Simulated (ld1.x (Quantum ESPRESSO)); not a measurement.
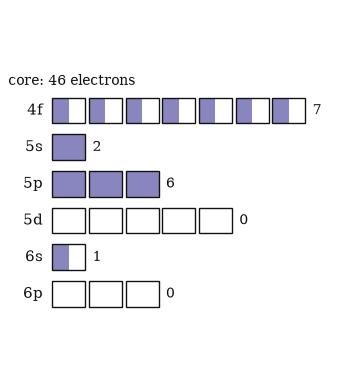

Fig. 1: The valence shells of the reference configuration: a box for each of the 2l + 1 orbitals, shaded by the share of the shell that is filled, with the electron count at the right.

**Pseudopotential generation for Eu (part 1 of 2)**

- system: europium (Eu, Z = 63), core [Kr] 4d10, reference valence 4f7 5s2 5p6 5d0 6s1 6p0 (an ion of charge +1), valence charge 17.
- method: TM potential, PBE, scalar-relativistic, made with ld1.x (Quantum ESPRESSO) 7.5

**Key numbers**

- outcome: generated, with a ghost state; the pseudo-atom misses its reference levels by up to 0.56 eV (6s, which has no pseudo-wave of its own); ld1.x warns of wrong node counts
- reference test: the pseudo-atom misses its own reference levels by up to 0.56 eV
- cutoffs needed: 230 Ry and over 300 Ry (the cutoffs, on a coarse ladder, from which the occupation-weighted sum of valence levels, in a spherical-Bessel basis at the reference potential, stays within 10 and 1 mRy of its value at 400 Ry); ghost states and empty shells don't enter this sum
- ghost test: ghost state below the valence levels: s at -775.8 eV (spherical-Bessel basis up to 400 Ry, 20 bohr box)
- largest excitation error: +904 meV (all-electron minus pseudo) for 4f5 5s2 5p6 5d0 6s0 6p0, out of 7 test configurations
- range over which the phases arctan(r u′/u) at the test radius agree within 0.05 rad (a looser test near the poles than one of phase shifts): s: up to about -1.2 Ry; p: up to about -0.3 Ry; d: over the whole range computed; f: up to about 0.5 Ry
- hardware: 1 CPU thread, shared host
- wall time: 2.4 s

**Notes**

The potential has a bound ghost state, so it can't be used as it stands. An excitation error of 904 meV in its own tests makes this a poorly transferable potential. The scattering phases part by more than π/2 and stay apart in p from about 3.4 Ry: a level there is either far displaced or one that only the pseudo-atom has. ld1.x warns that it found 1 node in place of 0 for 4f and 1 node in place of 0 for 5s. It picks states by counting nodes, so it can end on another state than the one meant. In the reference test the levels of these shells still match within 0.00002 Ry.

**The input**
```
 &input
   title='Eu', zed=63., rel=1, dft='PBE', iswitch=3,
   config='[Xe] 4f7 5d0 6s1 6p0',
   nld=4, rlderiv=3.30, eminld=-6.0, emaxld=5.0, deld=0.02
 /
 &inputp
   pseudotype=2, tm=.true., lloc=2,
   nlcc=.true., new_core_ps=.true.,
   file_pseudopw='Eu.UPF', file_wfcaegen='ae.wfc', file_wfcncgen='nc.wfc', file_beta='beta', file_chi='chi'
 /
4
5S  1  0   2.00   0.00  2.00  2.00  0.0
5P  2  1   6.00   0.00  1.40  1.40  0.0
4F  4  3   7.00   0.00  1.25  1.25  0.0
5D  3  2   0.00   0.00  3.02  3.02  0.0
 &test
   configts(1)='4f7 5s2 5p6 5d0 6s1 6p0'
 /
```

**Input of the test run**
```
 &input
   title='Eu', zed=63., rel=1, dft='PBE', iswitch=2,
   config='[Xe] 4f7 5d0 6s1 6p0'
 /
 &test
   file_pseudo='Eu.UPF', nconf=8,
   configts(1)='4f7 5s2 5p6 5d0 6s1 6p0',
   configts(2)='4f7 5s2 5p6 5d0 6s2 6p0',
   configts(3)='4f7 5s2 5p6 5d0 6s0 6p0',
   configts(4)='4f6 5s2 5p6 5d0 6s0 6p0',
   configts(5)='4f7 5s2 5p6 5d1 6s1 6p0',
   configts(6)='4f7 5s2 5p6 5d0 6s1 6p1',
   configts(7)='4f7 5s2 5p6 5d0 6s0 6p2',
   configts(8)='4f5 5s2 5p6 5d0 6s0 6p0'
 /
```

Command:
```bash
ld1.x < Eu.in > Eu.out
```

**The program's output**
```
     Program LD1 v.7.5
     --------------------------- All-electron run ----------------------------

     Eu
     scalar relativistic calculation

     atomic number is 63.00
     dft =PBE   lsd =0 sic =0 latt =0  beta=0.20 tr2=1.0E-14
     Exchange-correlation= PBE
                           (   1   4   3   4   0   0   0)
     mesh =1261 r(mesh) = 100.16965 a.u. xmin = -7.00 dx = 0.01250
     1 Ry =  13.60569312 eV, c = 137.03599908

     n l     nl                  e(Ry)          e(Ha)          e(eV)
     1 0     1S 1( 2.00)     -3555.6934     -1777.8467    -48377.6732
     2 0     2S 1( 2.00)      -584.2660      -292.1330     -7949.3441
     2 1     2P 1( 6.00)      -520.5740      -260.2870     -7082.7695
     3 0     3S 1( 2.00)      -128.9220       -64.4610     -1754.0727
     3 1     3P 1( 6.00)      -109.1039       -54.5519     -1484.4342
     4 0     4S 1( 2.00)       -25.9568       -12.9784      -353.1596
     4 1     4P 1( 6.00)       -19.4394        -9.7197      -264.4862
     3 2     3D 1(10.00)       -82.6242       -41.3121     -1124.1597
     5 0     5S 1( 2.00)        -3.7420        -1.8710       -50.9127
     5 1     5P 1( 6.00)        -2.2054        -1.1027       -30.0056
     4 2     4D 1(10.00)       -10.3633        -5.1816      -140.9997
     4 3     4F 1( 7.00)        -0.6542        -0.3271        -8.9007
     5 2     5D 1( 0.00)        -0.5238        -0.2619        -7.1273
     6 0     6S 1( 1.00)        -0.6267        -0.3133        -8.5266
     6 1     6P 1( 0.00)        -0.3924        -0.1962        -5.3393

     final scf error:  6.5E-15 reached in  32 iterations

     Etot =  -21687.692061 Ry,  -10843.846031 Ha, -295076.082731 eV

     Ekin =   23236.700710 Ry,   11618.350355 Ha,  316151.419050 eV
     Encl =  -52836.645580 Ry,  -26418.322790 Ha, -718879.185414 eV
     Eh   =    8395.978419 Ry,    4197.989210 Ha,  114233.105839 eV
     Exc  =    -483.725610 Ry,    -241.862805 Ha,   -6581.422206 eV

     normalization and overlap integrals

     s(1S/1S) =  1.000000  <r> =   0.0223  <r2> =    0.0007  r(max) =   0.0142
     s(2S/2S) =  1.000000  <r> =   0.0951  <r2> =    0.0107  r(max) =   0.0806
     s(2P/2P) =  1.000000  <r> =   0.0839  <r2> =    0.0086  r(max) =   0.0652
     s(3S/3S) =  1.000000  <r> =   0.2495  <r2> =    0.0711  r(max) =   0.2275
     s(3P/3P) =  1.000000  <r> =   0.2480  <r2> =    0.0713  r(max) =   0.2247
     s(4S/4S) =  1.000000  <r> =   0.5660  <r2> =    0.3616  r(max) =   0.5256
     s(4P/4P) =  1.000000  <r> =   0.5994  <r2> =    0.4087  r(max) =   0.5526
     s(3D/3D) =  1.000000  <r> =   0.2259  <r2> =    0.0600  r(max) =   0.1839
     s(5S/5S) =  1.000000  <r> =   1.3805  <r2> =    2.1454  r(max) =   1.2298
     s(5P/5P) =  1.000000  <r> =   1.6258  <r2> =    3.0065  r(max) =   1.4111
     s(4D/4D) =  1.000000  <r> =   0.6542  <r2> =    0.4968  r(max) =   0.5737
     s(4F/4F) =  1.000000  <r> =   0.9673  <r2> =    1.2921  r(max) =   0.5956
     s(5D/5D) =  1.000000  <r> =   2.8172  <r2> =    9.5393  r(max) =   2.0790
     s(6S/6S) =  1.000000  <r> =   3.8593  <r2> =   16.7496  r(max) =   3.3850
     s(6P/6P) =  1.000000  <r> =   4.9524  <r2> =   27.5811  r(max) =   4.3465

     ------------------------ End of All-electron run ------------------------

     --------------------- Generating NC pseudopotential ---------------------

      Generating local pot.: lloc=2, matching radius rcloc =   3.0200

      Computing core charge for nlcc:

       r > 0.87 : true rho core
      Core charge pseudized with two Bessel functions
      Integrated core pseudo-charge :  26.57

      Wfc   5S  rcut= 1.978  Using Troullier-Martins method

      Wfc   5P  rcut= 1.394  Using Troullier-Martins method

      Wfc   4F  rcut= 1.261  Using Troullier-Martins method

     ------------------- End of pseudopotential generation -------------------

     --------------------------- All-electron run ----------------------------

     Eu
     scalar relativistic calculation

     atomic number is 63.00
     dft =PBE   lsd =0 sic =0 latt =0  beta=0.20 tr2=1.0E-14
     Exchange-correlation= PBE
                           (   1   4   3   4   0   0   0)
     mesh =1261 r(mesh) = 100.16965 a.u. xmin = -7.00 dx = 0.01250
     1 Ry =  13.60569312 eV, c = 137.03599908

     n l     nl                  e(Ry)          e(Ha)          e(eV)
     1 0     1S 1( 2.00)     -3555.6934     -1777.8467    -48377.6732
     2 0     2S 1( 2.00)      -584.2660      -292.1330     -7949.3441
     2 1     2P 1( 6.00)      -520.5740      -260.2870     -7082.7695
     3 0     3S 1( 2.00)      -128.9220       -64.4610     -1754.0727
     3 1     3P 1( 6.00)      -109.1039       -54.5519     -1484.4342
     4 0     4S 1( 2.00)       -25.9568       -12.9784      -353.1596
     4 1     4P 1( 6.00)       -19.4394        -9.7197      -264.4862
     3 2     3D 1(10.00)       -82.6242       -41.3121     -1124.1597
     5 0     5S 1( 2.00)        -3.7420        -1.8710       -50.9127
     5 1     5P 1( 6.00)        -2.2054        -1.1027       -30.0056
     4 2     4D 1(10.00)       -10.3633        -5.1816      -140.9997
     4 3     4F 1( 7.00)        -0.6542        -0.3271        -8.9007
     5 2     5D 1( 0.00)        -0.5238        -0.2619        -7.1273
     6 0     6S 1( 1.00)        -0.6267        -0.3133        -8.5266
     6 1     6P 1( 0.00)        -0.3924        -0.1962        -5.3393

     final scf error:  6.5E-15 reached in  32 iterations

     Etot =  -21687.692061 Ry,  -10843.846031 Ha, -295076.082731 eV

     Ekin =   23236.700710 Ry,   11618.350355 Ha,  316151.419050 eV
     Encl =  -52836.645580 Ry,  -26418.322790 Ha, -718879.185414 eV
     Eh   =    8395.978419 Ry,    4197.989210 Ha,  114233.105839 eV
     Exc  =    -483.725610 Ry,    -241.862805 Ha,   -6581.422206 eV

     normalization and overlap integrals

     s(1S/1S) =  1.000000  <r> =   0.0223  <r2> =    0.0007  r(max) =   0.0142
     s(2S/2S) =  1.000000  <r> =   0.0951  <r2> =    0.0107  r(max) =   0.0806
     s(2P/2P) =  1.000000  <r> =   0.0839  <r2> =    0.0086  r(max) =   0.0652
     s(3S/3S) =  1.000000  <r> =   0.2495  <r2> =    0.0711  r(max) =   0.2275
     s(3P/3P) =  1.000000  <r> =   0.2480  <r2> =    0.0713  r(max) =   0.2247
     s(4S/4S) =  1.000000  <r> =   0.5660  <r2> =    0.3616  r(max) =   0.5256
     s(4P/4P) =  1.000000  <r> =   0.5994  <r2> =    0.4087  r(max) =   0.5526
     s(3D/3D) =  1.000000  <r> =   0.2259  <r2> =    0.0600  r(max) =   0.1839
     s(5S/5S) =  1.000000  <r> =   1.3805  <r2> =    2.1454  r(max) =   1.2298
     s(5P/5P) =  1.000000  <r> =   1.6258  <r2> =    3.0065  r(max) =   1.4111
     s(4D/4D) =  1.000000  <r> =   0.6542  <r2> =    0.4968  r(max) =   0.5737
     s(4F/4F) =  1.000000  <r> =   0.9673  <r2> =    1.2921  r(max) =   0.5956
     s(5D/5D) =  1.000000  <r> =   2.8172  <r2> =    9.5393  r(max) =   2.0790
     s(6S/6S) =  1.000000  <r> =   3.8593  <r2> =   16.7496  r(max) =   3.3850
     s(6P/6P) =  1.000000  <r> =   4.9524  <r2> =   27.5811  r(max) =   4.3465

     ------------------------ End of All-electron run ------------------------

     Computing logarithmic derivative in   3.28096

       Warning: n=4, l=3 expected 0 nodes, found 1
       Setting wfc to zero for this iteration
       (This warning will only be printed once per wavefunction)

       Warning: n=1, l=0 expected 0 nodes, found 1
       Setting wfc to zero for this iteration
       (This warning will only be printed once per wavefunction)

     Computing logarithmic derivative in   3.28096
     Computing the partial wave expansion
     R is outside the sphere for l=    0 j= 0.00
     R is outside the sphere for l=    1 j= 0.00
       no projector for channel:   2
     R is outside the sphere for l=    3 j= 0.00

     ---------------------- Testing the pseudopotential ----------------------

     Eu
     scalar relativistic calculation

     atomic number is 63.00   valence charge is 17.00
     dft =PBE   lsd =0 sic =0 latt =0  beta=0.20 tr2=1.0E-14
     mesh =1261 r(mesh) = 100.16965 xmin = -7.00 dx = 0.01250

     n l     nl             e AE (Ry)        e PS (Ry)    De AE-PS (Ry)
     4 3     4F   1( 7.00)       -0.65419       -0.65417       -0.00002
     1 0     5S   1( 2.00)       -3.74202       -3.74202        0.00000
     2 1     5P   1( 6.00)       -2.20537       -2.20538        0.00001
     3 2     5D   1( 0.00)       -0.52385       -0.52385        0.00000
     2 0     6S   1( 1.00)       -0.62670       -0.58587       -0.04082  !
     3 1     6P   1( 0.00)       -0.39243       -0.39793        0.00550  !

     eps = 6.3E-15  iter = 14

     Etot =  -21687.692061 Ry,  -10843.846031 Ha, -295076.082731 eV
     Etotps =  -279.296514 Ry,    -139.648257 Ha,   -3800.022656 eV

     Ekin =     202.935040 Ry,     101.467520 Ha,    2761.071881 eV
     Encl =    -374.171989 Ry,    -187.085995 Ha,   -5090.869260 eV
     Ehrt =     166.090306 Ry,      83.045153 Ha,    2259.773737 eV
     Ecxc =    -122.225287 Ry,     -61.112643 Ha,   -1662.959743 eV
     (Ecc =     -90.887102 Ry,     -45.443551 Ha,   -1236.582019 eV)
     Epseu=    -151.924584 Ry,     -75.962292 Ha,   -2067.039271 eV

     ---------------------- End of pseudopotential test ----------------------
```

**Output of the test run (extracts)**
```
     ---------------------- Testing the pseudopotential ----------------------

     Eu
     scalar relativistic calculation

     atomic number is 63.00   valence charge is 17.00
     dft =PBE   lsd =0 sic =0 latt =0  beta=0.20 tr2=1.0E-14
     mesh =1261 r(mesh) = 100.16965 xmin = -7.00 dx = 0.01250

     n l     nl             e AE (Ry)        e PS (Ry)    De AE-PS (Ry)
     4 3     4F   1( 7.00)       -0.65419       -0.65417       -0.00002
     1 0     5S   1( 2.00)       -3.74202       -3.74202        0.00000
     2 1     5P   1( 6.00)       -2.20537       -2.20538        0.00001
     3 2     5D   1( 0.00)       -0.52385       -0.52385        0.00000
     2 0     6S   1( 1.00)       -0.62670       -0.58587       -0.04082  !
     3 1     6P   1( 0.00)       -0.39243       -0.39793        0.00550  !

     eps = 2.9E-15  iter = 14

     Etot =  -21687.692061 Ry,  -10843.846031 Ha, -295076.082731 eV
     Etotps =  -279.296514 Ry,    -139.648257 Ha,   -3800.022664 eV

     Ekin =     202.935040 Ry,     101.467520 Ha,    2761.071875 eV
     Encl =    -374.171989 Ry,    -187.085995 Ha,   -5090.869259 eV
     Ehrt =     166.090306 Ry,      83.045153 Ha,    2259.773736 eV
     Ecxc =    -122.225287 Ry,     -61.112643 Ha,   -1662.959743 eV
     (Ecc =     -90.887102 Ry,     -45.443551 Ha,   -1236.582019 eV)
     Epseu=    -151.924584 Ry,     -75.962292 Ha,   -2067.039274 eV

     ---------------------- End of pseudopotential test ----------------------

     ---------------------- Testing the pseudopotential ----------------------

     Eu
     scalar relativistic calculation

     atomic number is 63.00   valence charge is 17.00
     dft =PBE   lsd =0 sic =0 latt =0  beta=0.20 tr2=1.0E-14
     mesh =1261 r(mesh) = 100.16965 xmin = -7.00 dx = 0.01250

     n l     nl             e AE (Ry)        e PS (Ry)    De AE-PS (Ry)
     4 3     4F   1( 7.00)       -0.19965       -0.21863        0.01898  !
     1 0     5S   1( 2.00)       -3.28277       -3.30240        0.01963  !
     2 1     5P   1( 6.00)       -1.74730       -1.76588        0.01859  !
     3 2     5D   1( 0.00)       -0.11443       -0.12096        0.00654  !
     2 0     6S   1( 2.00)       -0.26626       -0.23360       -0.03266  !
     3 1     6P   1( 0.00)       -0.08792       -0.08499       -0.00292

     eps = 1.3E-15  iter = 25

     Etot =  -21688.134426 Ry,  -10844.067213 Ha, -295082.101416 eV
     Etotps =  -279.702010 Ry,    -139.851005 Ha,   -3805.539714 eV
     dEtot_ae =      -0.442365 Ry
     dEtot_ps =      -0.405496 Ry,   Delta E=      -0.036870 Ry

     Ekin =     202.769420 Ry,     101.384710 Ha,    2758.818508 eV
     Encl =    -381.580597 Ry,    -190.790299 Ha,   -5191.668508 eV
     Ehrt =     173.243827 Ry,      86.621913 Ha,    2357.102342 eV
     Ecxc =    -122.516342 Ry,     -61.258171 Ha,   -1666.919754 eV
     (Ecc =     -90.887102 Ry,     -45.443551 Ha,   -1236.582019 eV)
     Epseu=    -151.618318 Ry,     -75.809159 Ha,   -2062.872303 eV

     ---------------------- End of pseudopotential test ----------------------

     ---------------------- Testing the pseudopotential ----------------------

     Eu
     scalar relativistic calculation

     atomic number is 63.00   valence charge is 17.00
     dft =PBE   lsd =0 sic =0 latt =0  beta=0.20 tr2=1.0E-14
     mesh =1261 r(mesh) = 100.16965 xmin = -7.00 dx = 0.01250

     n l     nl             e AE (Ry)        e PS (Ry)    De AE-PS (Ry)
     4 3     4F   1( 7.00)       -1.18690       -1.16046       -0.02645  !
     1 0     5S   1( 2.00)       -4.28010       -4.25381       -0.02629  !
     2 1     5P   1( 6.00)       -2.73905       -2.71565       -0.02340  !
     3 2     5D   1( 0.00)       -1.00115       -0.99015       -0.01100  !
     2 0     6S   1( 0.00)       -1.02646       -0.97691       -0.04955  !
     3 1     6P   1( 0.00)       -0.72712       -0.75687        0.02975  !

     eps = 4.8E-15  iter = 14

     Etot =  -21686.866256 Ry,  -10843.433128 Ha, -295064.847080 eV
     Etotps =  -278.517602 Ry,    -139.258801 Ha,   -3789.425022 eV
     dEtot_ae =       0.825805 Ry
     dEtot_ps =       0.778912 Ry,   Delta E=       0.046893 Ry

     Ekin =     203.079191 Ry,     101.539596 Ha,    2763.033159 eV
     Encl =    -365.535945 Ry,    -182.767973 Ha,   -4973.369897 eV
     Ehrt =     158.214341 Ry,      79.107171 Ha,    2152.615772 eV
     Ecxc =    -121.917152 Ry,     -60.958576 Ha,   -1658.767355 eV
     (Ecc =     -90.887102 Ry,     -45.443551 Ha,   -1236.582019 eV)
     Epseu=    -152.358037 Ry,     -76.179019 Ha,   -2072.936701 eV

     ---------------------- End of pseudopotential test ----------------------

     ---------------------- Testing the pseudopotential ----------------------

     Eu
     scalar relativistic calculation

     atomic number is 63.00   valence charge is 17.00
     dft =PBE   lsd =0 sic =0 latt =0  beta=0.20 tr2=1.0E-14
     mesh =1261 r(mesh) = 100.16965 xmin = -7.00 dx = 0.01250

     n l     nl             e AE (Ry)        e PS (Ry)    De AE-PS (Ry)
     4 3     4F   1( 6.00)       -2.43265       -2.42718       -0.00547  !
     1 0     5S   1( 2.00)       -5.35666       -5.34012       -0.01654  !
     2 1     5P   1( 6.00)       -3.74331       -3.71146       -0.03185  !
     3 2     5D   1( 0.00)       -1.80639       -1.78255       -0.02384  !
     2 0     6S   1( 0.00)       -1.63452       -1.54770       -0.08682  !
     3 1     6P   1( 0.00)       -1.24859       -1.31099        0.06240  !

     eps = 7.1E-15  iter = 12

     Etot =  -21685.072764 Ry,  -10842.536382 Ha, -295040.445375 eV
     Etotps =  -276.743525 Ry,    -138.371762 Ha,   -3765.287470 eV
     dEtot_ae =       2.619297 Ry
     dEtot_ps =       2.552990 Ry,   Delta E=       0.066308 Ry

     Ekin =     188.040272 Ry,      94.020136 Ha,    2558.418235 eV
     Encl =    -346.091139 Ry,    -173.045570 Ha,   -4708.809831 eV
     Ehrt =     141.604017 Ry,      70.802008 Ha,    1926.620799 eV
     Ecxc =    -120.207603 Ry,     -60.103801 Ha,   -1635.507754 eV
     (Ecc =     -90.887102 Ry,     -45.443551 Ha,   -1236.582019 eV)
     Epseu=    -140.089072 Ry,     -70.044536 Ha,   -1906.008919 eV

     ---------------------- End of pseudopotential test ----------------------

     ---------------------- Testing the pseudopotential ----------------------

     Eu
     scalar relativistic calculation

     atomic number is 63.00   valence charge is 17.00
     dft =PBE   lsd =0 sic =0 latt =0  beta=0.20 tr2=1.0E-14
     mesh =1261 r(mesh) = 100.16965 xmin = -7.00 dx = 0.01250

     n l     nl             e AE (Ry)        e PS (Ry)    De AE-PS (Ry)
     4 3     4F   1( 7.00)       -0.13039       -0.12721       -0.00319
     1 0     5S   1( 2.00)       -3.20678       -3.20236       -0.00442
     2 1     5P   1( 6.00)       -1.67672       -1.67058       -0.00614  !
     3 2     5D   1( 1.00)       -0.07829       -0.07062       -0.00766  !
     2 0     6S   1( 1.00)       -0.24265       -0.20650       -0.03616  !
     3 1     6P   1( 0.00)       -0.07912       -0.07130       -0.00782  !

     eps = 8.5E-15  iter = 21

     Etot =  -21687.975562 Ry,  -10843.987781 Ha, -295079.939950 eV
     Etotps =  -279.576231 Ry,    -139.788116 Ha,   -3803.828408 eV
     dEtot_ae =      -0.283500 Ry
     dEtot_ps =      -0.279717 Ry,   Delta E=      -0.003783 Ry

     Ekin =     202.644149 Ry,     101.322074 Ha,    2757.114100 eV
     Encl =    -383.397554 Ry,    -191.698777 Ha,   -5216.389465 eV
     Ehrt =     174.773515 Ry,      87.386758 Ha,    2377.914813 eV
     Ecxc =    -122.585834 Ry,     -61.292917 Ha,   -1667.865232 eV
     (Ecc =     -90.887102 Ry,     -45.443551 Ha,   -1236.582019 eV)
     Epseu=    -151.010508 Ry,     -75.505254 Ha,   -2054.602623 eV

     ---------------------- End of pseudopotential test ----------------------
```

(Continued in part 2.)
